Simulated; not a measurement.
# H2O on Al(110), hollow start, 2x2 cell: photoemission fingerprints, part 4 of 5

Wanted: core-level shifts and unfolded surface bands for H2O on Al(110), hollow start, 2x2 cell.

DFT, PBE, plane-wave PAW, default files, scalar-relativistic.

So far, work function, upper face (eV): step 2 (the clean face) 3.95; step 3 (relaxation) 3.46.

### Step 4. Layer-resolved bands, DOS and potential (continued)

Simulated valence spectra by photon energy, shown to 13 eV, since a deeper line would dwarf them at some energies; the 100 % can be that line's tail at the edge; this run's widths, added to any smearing of the DOS itself: Gaussian 0.6 eV, Lorentzian 0.05 eV. Intensity against binding energy, zero at the Fermi level; values in % of the maximum within 13 eV:

```csv
binding energy (eV),21.2 eV,150 eV,1486.7 eV,8047.8 eV
0,6.12,20.0,50.2,50.9
2,12.4,43.1,89.2,83.5
4,10.9,31.8,82.6,86.0
6,51.5,63.2,82.6,80.8
8,57.0,64.5,73.0,68.3
10,4.44,11.5,37.4,41.7
12,-,1.75,0.546,0.339
```

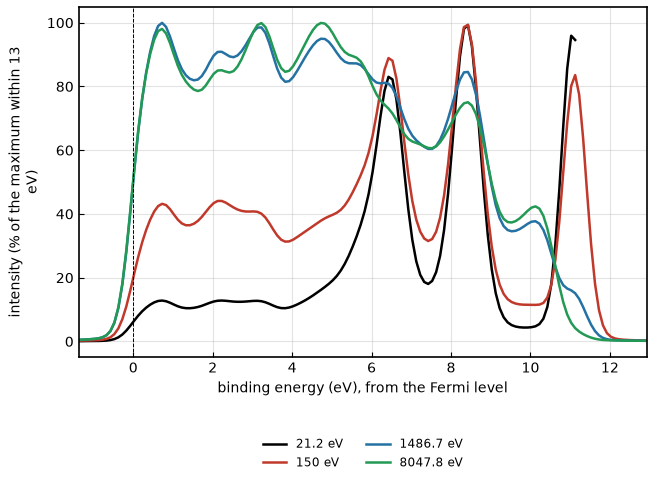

Intensity against binding energy.

Maxima picked by a test of local sharpness, so broad peaks and shoulders can be missing; peaks within 0.45 eV of a curve's cut are left out. Valence peaks, by row:

| photon energy (eV) | binding energy (eV) | height (% of the maximum within 13 eV) | main shell | its share (%) |
| --- | --- | --- | --- | --- |
| 21.2 | 8.4 | 100 | O 2p | 89.2 |
| 21.2 | 6.45 | 83.52 | O 2p | 92.49 |
| 21.2 | 0.7 | 12.83 | Al 3p | 39.52 |
| 150 | 23.5 | 133.8 | O 2s | 96.11 |
| 150 | 11.1 | 83.91 | O 2p | 96.89 |
| 150 | 8.4 | 100 | O 2p | 71.79 |
| 150 | 6.45 | 89.31 | O 2p | 69.6 |
| 150 | 2.15 | 44.15 | Al 3p | 63.91 |
| 150 | 0.75 | 43.21 | Al 3p | 59.12 |
| 1487 | 23.5 | 210.5 | O 2s | 99.23 |
| 1487 | 10.1 | 37.77 | Al 3s | 92.09 |
| 1487 | 8.4 | 84.82 | Al 3s | 63.01 |
| 1487 | 4.75 | 95.06 | Al 3s | 84.73 |
| 1487 | 3.2 | 98.72 | Al 3s | 80.22 |
| 1487 | 2.2 | 90.99 | Al 3s | 72.24 |
| 1487 | 0.7 | 100 | Al 3s | 76.38 |
| 8048 | 23.5 | 140.8 | O 2s | 99.35 |
| 8048 | 10.1 | 42.39 | Al 3s | 98.32 |
| 8048 | 8.4 | 75.12 | Al 3s | 84.76 |
| 8048 | 4.75 | 100 | Al 3s | 96.57 |
| 8048 | 3.2 | 99.96 | Al 3s | 95.06 |
| 8048 | 2.2 | 85.16 | Al 3s | 92.43 |
| 8048 | 0.7 | 98.16 | Al 3s | 93.38 |

The planar mean, electrostatic potential oscillates, so the rows of the table below give means over windows of 2 Å about each position, cut where the curve ends. Its maxima inside the range that stand out by 2 % of the span (Å: eV): 1.5: 3.97, 9.0: -4.18, 10.3: -4.21, 11.8: -4.29, 14.5: 1.81. Its minima: 8.2: -5.20, 9.7: -5.21, 11.1: -5.00, 12.6: -5.81, 15.1: 0.470.

From the Fermi level. Table of planar mean, electrostatic potential by z; means over each step:

| z (Å) | planar mean, electrostatic potential (eV) |
| --- | --- |
| 0 | 3.78 |
| 2 | 3.96 |
| 4 | 3.95 |
| 6 | 2.24 |
| 8 | -4.23 |
| 10 | -4.65 |
| 12 | -4.91 |
| 14 | -0.833 |
| 16 | 2.54 |
| 18 | 3.41 |
| 20 | 3.42 |
| 22 | 3.48 |

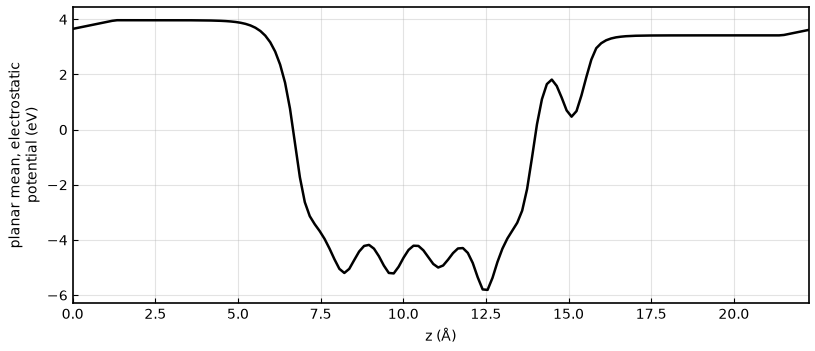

Planar mean, electrostatic potential against z.

The intensity has structure finer than the step of the table below, so its rows give means over 2 eV, whole bins alone (the curve runs from -25.4 to 1.38 eV). Peaks (eV: height): O K -11.1: 99.8, -8.4: 95.3, -6.4: 86.5; O K, E along x -11.1: 52.6, -8.4: 207; O K, E along y -11.1: 240, -8.3: 34.5; O K, E along z -6.4: 211; Al K-beta -2.2: 100.0.

Shapes are the site's partial DOS without matrix elements, which overweights lines from ligand s bands. Intensity against emission energy less the core level's binding energy, zero at the Fermi level; means over each step; 7 of 9 lines; values in % of the unpolarised maximum:

```
emission energy less the core level's binding energy (eV)     O K  O K, E along x  O K, E along y  O K, E along z  Al K-beta  Al K-beta, E along x  Al K-beta, E along y
                                                      -24    1.75            3.95            1.13           0.172      0.437                 0.285                 0.167
                                                      -22   0.312           0.644           0.228          0.0646      0.218                 0.181                 0.164
                                                      -20  0.0834          0.0920          0.0994          0.0588      0.192                 0.186                 0.200
                                                      -18   0.118           0.115           0.157          0.0815      0.254                 0.249                 0.271
                                                      -16   0.206           0.187           0.309           0.123      0.367                 0.362                 0.393
                                                      -14   0.538           0.429           0.969           0.216      0.601                 0.595                 0.648
                                                      -12    31.4            16.7            75.0            2.47       1.62                  1.55                  1.79
                                                      -10    26.5            23.2            50.5            6.01       14.4                  15.1                  15.8
                                                       -8    58.1             115            21.6            38.3       38.1                  38.5                  40.9
                                                       -6    54.4            16.2            13.1             134       53.4                  53.4                  59.7
                                                       -4    7.32            2.07            1.60            18.3       68.7                  67.6                  82.4
                                                       -2    3.33            1.93            1.36            6.69       93.7                  87.8                  91.3
                                                        0    1.17           0.807           0.606            2.02       46.4                  42.8                  39.3
```

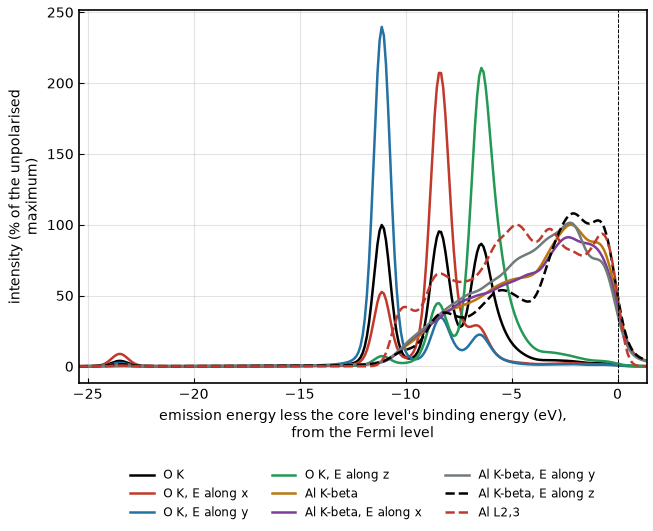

Intensity, plotted against emission energy less the core level's binding energy.

Window up to 3.8 eV. Shell moments, by row:

```
element  shell  occupied states an atom  centre of occupied part (eV)  rms width of occupied part (eV)  centre up to the window's top (eV)  rms width up to the window's top (eV)
      H     1s                   0.5908                         -14.9                            6.978                              -8.082                                  10.09
      O     2s                    1.646                        -21.18                             5.91                              -19.02                                  8.795
      O     2p                    4.955                        -8.326                            2.776                              -7.898                                  3.431
     Al     3s                   0.9959                        -4.679                            2.922                              -2.527                                  3.945
     Al     3p                    1.966                        -3.917                             2.75                              -1.485                                  3.646
```

Shapes are the site's partial DOS without matrix elements, which overweights lines from ligand s bands. Emission peaks, by row:

```
                line  energy (eV)  height (%)
                 O K        -11.1         100
                 O K         -8.4       95.74
                 O K        -6.45       86.61
      O K, E along x        -11.1       52.69
      O K, E along x         -8.4       208.5
      O K, E along x        -6.65       29.04
      O K, E along y        -11.1       240.1
      O K, E along y        -8.35       34.61
      O K, E along y         -6.5       22.48
      O K, E along z        -8.45       44.78
      O K, E along z         -6.4         211
           Al K-beta         -2.2         100
Al K-beta, E along x         -2.3       91.18
Al K-beta, E along y        -2.25       101.4
Al K-beta, E along z        -8.15       37.98
Al K-beta, E along z        -5.45        53.8
Al K-beta, E along z         -2.1         108
Al K-beta, E along z         -0.9       103.1
             Al L2,3       -10.05       42.01
             Al L2,3         -8.4       65.62
             Al L2,3        -4.75         100
             Al L2,3         -3.2       97.13
             Al L2,3        -0.75       93.62
```

The spectra weight each projected shell by its atomic cross section (Dirac–Hartree–Slater) and angular factor, for unpolarised light with the analyser at 60° from the beam. Broadening, on top of any smearing of the DOS itself: a Gaussian of 0.6 eV and a Lorentzian of 0.05 eV plus 0 times the binding energy (full widths), Fermi edge at 300 K. Each atom is damped by exp[−depth/(λ cos θ)], θ = 0° from the normal, λ from the universal curve. Curves are cut 10 eV under the photon energy, above any shell that the free atom's threshold puts out of reach, or at the lower edge of the window: 11.2 eV at 21.2 eV, 25.4 eV at 150 eV, 25.4 eV at 1486.7 eV and 25.4 eV at 8047.8 eV. Dipole terms alone, which is rough above 3 keV; no background, satellites or final-state effects.

How the area divides among the shells (%):

```csv
shell,21.2 eV,150 eV,1486.7 eV,8047.8 eV
H 1s,6.9,0.5,0.0,0.0
O 2s,0.0,18.0,18.1,13.0
O 2p,71.5,34.8,3.3,0.4
Al 3s,12.1,20.6,64.7,83.0
Al 3p,9.5,26.1,13.8,3.5
```

Cross sections used, in Mb an electron:

```
shell  21.2 eV  150 eV  1486.7 eV  8047.8 eV
 H 1s      1.9  0.0055     3.0e-6     9.6e-9
 O 2s        -    0.15     9.4e-4     7.3e-6
 O 2p      2.7   0.098     6.3e-5     9.4e-8
Al 3s     0.15   0.028     3.5e-4     4.3e-6
Al 3p    0.070   0.018     4.0e-5     1.0e-7
```

Regions along c: top from 12.5 to 19.2 Å, middle from 9.9 to 12.5 Å, bottom from 3.5 to 9.9 Å.

States with weight above 0.08 nearest the zero at X of the zone, within the window kept, -8.0 to 3.9 eV (levels that the program groups as degenerate share a row):

```csv
E (eV),"weight, total","weight, top","weight, middle","weight, bottom"
-3.48,0.93,0.26,0.28,0.40
-2.00,0.91,0.28,0.19,0.44
-0.09,0.96,0.28,0.21,0.47
0.55,0.36,0.12,0.09,0.16
1.00,0.52,0.15,0.13,0.24
2.70,0.74,0.32,0.12,0.30
2.99,0.11,0.04,0.02,0.05
3.23,0.15,0.06,0.03,0.07
3.63,0.27,0.11,0.04,0.12
3.77,0.32,0.15,0.04,0.12
```

States with weight above 0.08 nearest the zero at Γ of the zone, within the window kept, -8.0 to 3.9 eV (levels that the program groups as degenerate share a row):

```csv
E (eV),"weight, total","weight, top","weight, middle","weight, bottom"
-2.40,0.96,0.08,0.53,0.35
-1.02,0.98,0.13,0.47,0.38
-0.85,0.97,0.22,0.29,0.46
-0.78,0.86,0.23,0.23,0.40
-0.77,0.08,0.02,0.02,0.04
0.73,0.98,0.21,0.27,0.49
1.61,0.81,0.36,0.11,0.33
1.71,0.91,0.26,0.26,0.39
2.09,0.13,0.09,0.01,0.03
2.70,0.22,0.06,0.03,0.11
```

States with weight above 0.08 nearest the zero at Y of the zone, within the window kept, -8.0 to 3.9 eV (levels that the program groups as degenerate share a row):

| E (eV) | weight, total | weight, top | weight, middle | weight, bottom |
| --- | --- | --- | --- | --- |
| -2.24 | 0.99 | 0.29 | 0.26 | 0.43 |
| -1.48 | 0.91 | 0.26 | 0.23 | 0.42 |
| 0.36 | 0.22 | 0.09 | 0.03 | 0.11 |
| 0.55 | 0.50 | 0.18 | 0.08 | 0.24 |
| 1.00 | 0.17 | 0.06 | 0.03 | 0.08 |
| 1.32 | 0.99 | 0.26 | 0.24 | 0.49 |
| 1.68 | 0.93 | 0.10 | 0.50 | 0.33 |
| 1.81 | 1.00 | 0.08 | 0.56 | 0.36 |
| 2.09 | 0.10 | 0.03 | 0.02 | 0.05 |
| 2.99 | 0.24 | 0.07 | 0.06 | 0.11 |

States with weight above 0.08 nearest the zero at S of the zone, within the window kept, -8.0 to 3.9 eV (levels that the program groups as degenerate share a row):

```
E (eV)  weight, total  weight, top  weight, middle  weight, bottom
 -2.47           0.96         0.17            0.30            0.49
 -1.36           0.99         0.25            0.26            0.48
 -0.78           0.10         0.04            0.03            0.04
 -0.77           0.91         0.27            0.25            0.39
  0.36           0.76         0.25            0.15            0.35
  0.55           0.12         0.03            0.03            0.07
  0.68           0.98         0.28            0.27            0.43
  0.84           0.89         0.24            0.27            0.37
  1.00           0.26         0.04            0.06            0.16
  2.09           0.73         0.29            0.12            0.32
```

The largest force component on a free atom is 0.090 eV/Å, so the geometry isn't quite at rest for these settings. The work function differs by 0.04 eV from that of the relaxation's coarser mesh, a measure of the mesh error. At the Fermi level the DOS is 9.88 states/eV a cell, and on the broadened curves Al 3p holds 60 % of the total there.

Run time: 2.4 min on 4 threads of Arm Neoverse V1, shared host (SCF, states at listed k-points, fields at the nuclei and DOS, PBE, Al20H2O, 23 atoms, k-mesh 6×8×1, cutoff 420 eV).

(Part 4 of 5 ends here.)

[Logs are printed without paths, hosts, clocks, repeated set-up lines and the standing remarks that a program may print on its own settings, such as how far it seeks lower states.]

[Hosts, paths, dates, database ids (printed as entryN), source tags and the programs' standing remarks are cut or masked in the printed files.]

[Maps of the electrostatic potential energy from the program leave out the sawtooth potential of an applied field or a dipole correction, so their vacuum need not be flat; work functions include it.]
